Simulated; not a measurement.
**C₃H₁₀O₂Si: density, localisation and related maps**

Input

```
crystal:
  periodic: [false, false, false]
  atoms:
    - { symbol: Si, position_ang: [0.0, 0.0, 0.0] }
    - { symbol: H, position_ang: [0.0, 0.0, 1.46] }
    - { symbol: O, position_ang: [1.5842, 0.0, -0.5594] }
    - { symbol: C, position_ang: [2.3503, -1.1632, -0.836] }
    - { symbol: H, position_ang: [1.7187, -1.9052, -1.3675] }
    - { symbol: H, position_ang: [3.2179, -0.8926, -1.4733] }
    - { symbol: H, position_ang: [2.7141, -1.6023, 0.1163] }
    - { symbol: C, position_ang: [-0.8808, 1.5259, -0.6227] }
    - { symbol: H, position_ang: [-1.9334, 1.2723, -0.8671] }
    - { symbol: H, position_ang: [-0.8624, 2.3106, 0.1622] }
    - { symbol: H, position_ang: [-0.3704, 1.9025, -1.5336] }
    - { symbol: O, position_ang: [-0.7913, -1.3709, -0.5594] }
    - { symbol: C, position_ang: [-1.5365, -2.2685, 0.2501] }
    - { symbol: H, position_ang: [-1.2251, -2.1576, 1.3097] }
    - { symbol: H, position_ang: [-2.6187, -2.04, 0.1571] }
    - { symbol: H, position_ang: [-1.349, -3.3106, -0.083] }
basis:
  gaussian: { orbitals: "6-31G*" }
hamiltonian:
  xc: pbe0
  dispersion: d4
relax:
  f_tol: 0.02
  max_steps: 40
output:
  orbitals: {}
```

Run with:

```sh
dft run input.yaml --threads 2 --pin off --max-ram 3072MiB --backend cpu --events-out ev --progress --plain --runs-dir out
```

The fields are those of the relaxed geometry.

Theory: RKS PBE0-D4/6-31G*.

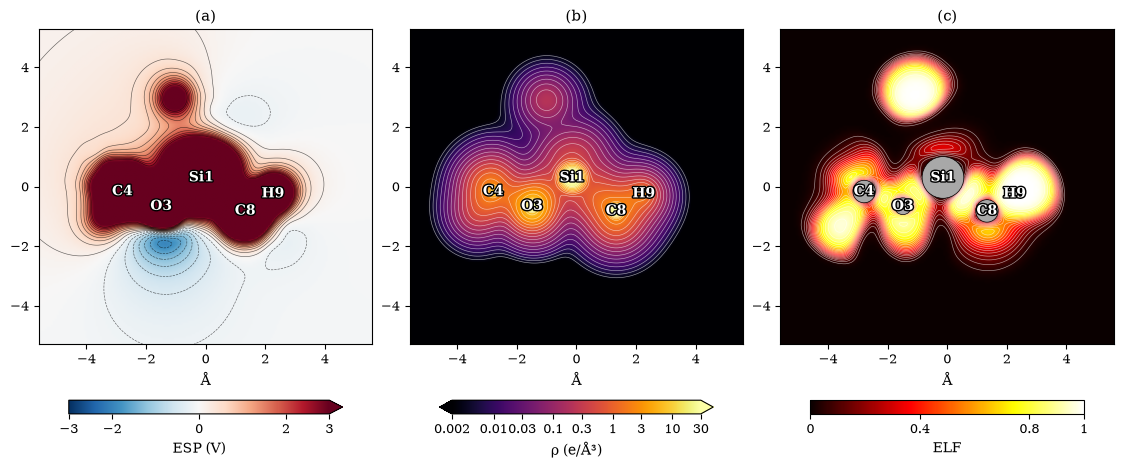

Figure 1. (a) molecular electrostatic potential; (b) total electron density; (c) ELF on the plane of atoms O3, Si1 and C8. Grey discs cover the atomic cores in the ELF map.

**Read the bonding off the picture.**

The section cuts through Si, O, C and H sites.
C–O (1.41 Å): the density is about 2 e/Å³ at the midpoint, with its minimum of 1.7 e/Å³ about 0.5 Å from C; the ELF peaks at about 0.90 between the atoms: a polar covalent bond.
Si–O (1.66 Å): ρ is about 1.1 e/Å³ halfway; the ELF peaks at about 0.90 between the atoms, as expected for a shared but strongly polarised pair.
C–Si (1.85 Å): ρ at the midpoint is about 1 e/Å³; the ELF peaks at about 0.95 between the atoms (a shared electron pair).
C–H (1.09 Å): ρ at the midpoint is about 1.9 e/Å³; the ELF climbs to about 1 towards the hydrogen, as it does in any bond to H (a covalent bond by its length).
The ELF also peaks beside O3, away from the bonds: lone-pair regions.
In this plane, outside the dense part of the molecule, the potential is most negative (−2.0 V) near O3 and O12.

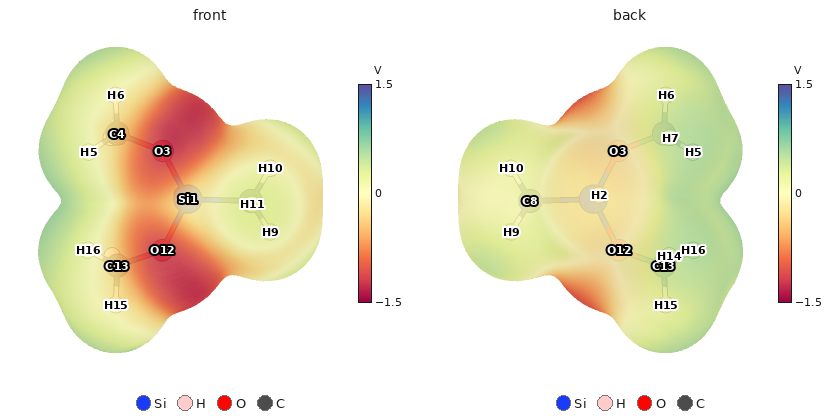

Figure 2. The electrostatic potential painted on the density surface at 0.001 e/bohr³, seen from the front and from behind; red is negative and blue positive.

**Describe the electrostatic potential map.**

The most negative region (about −1.3 V, or −30 kcal/mol for a unit charge) lies over O3 and O12, the most positive (about +0.6 V, or +14 kcal/mol for a unit charge) over H5, H7, H14 and H16.

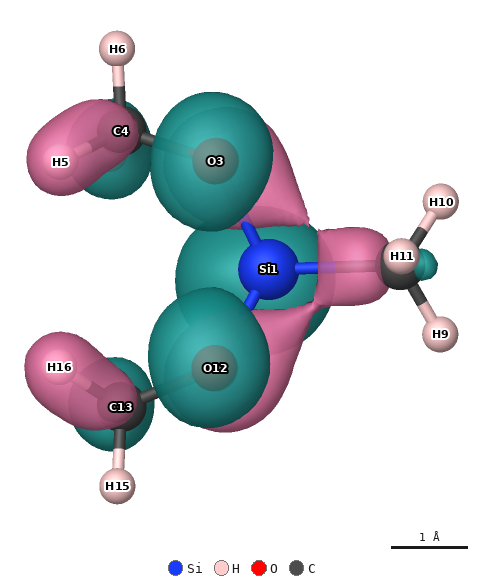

Figure 3. The HOMO−1 at ±0.1 Å⁻³ᐟ² (teal and pink are the two phases), seen across its widest extent.

**What is the character of this orbital?**

By Hirshfeld shares it lies mainly on O3 (about 25 %), O12 (about 25 %), H2 (about 15 %) and Si1 (about 15 %). Its energy is −8.02 eV.

Time and hardware: the PBE0-D4/6-31G* relaxation behind this (16 atoms in its input) took 3.9 min (wall time) on 2 threads of Intel Xeon at 2.5 GHz (Skylake/Cascade Lake), with a peak memory of 0.29 GiB. The host was shared, so the time is rough. The program was a development build.
